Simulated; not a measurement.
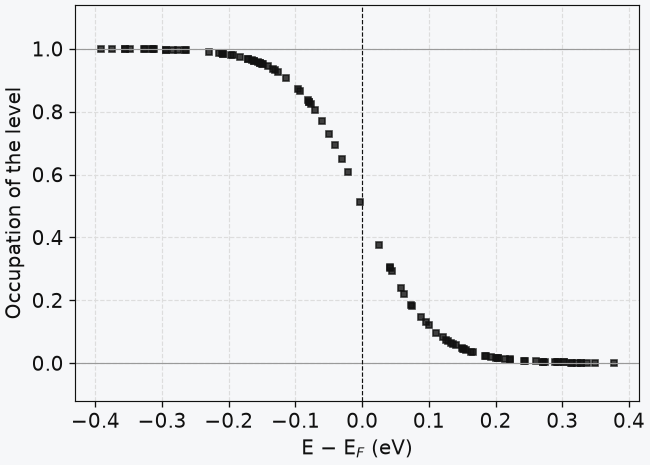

Occupations of the one-electron levels of the k mesh against their energy, from a run on ZrH, space group Fm-3m (No. 225), 2 atoms in the cell, with the program.

Q: Name the smearing function and its width.

A: Fermi-Dirac smearing with a width of 0.05 eV. The occupations stay between 0 and 1 and have long exponential tails; the slope at the Fermi level is 1/(4 × width).

Time and hardware: the run behind this (2 atoms in its input) needed 2.8 s of wall time on one thread of Arm Neoverse V1. The host was shared, so the time is rough. The program was a development build.
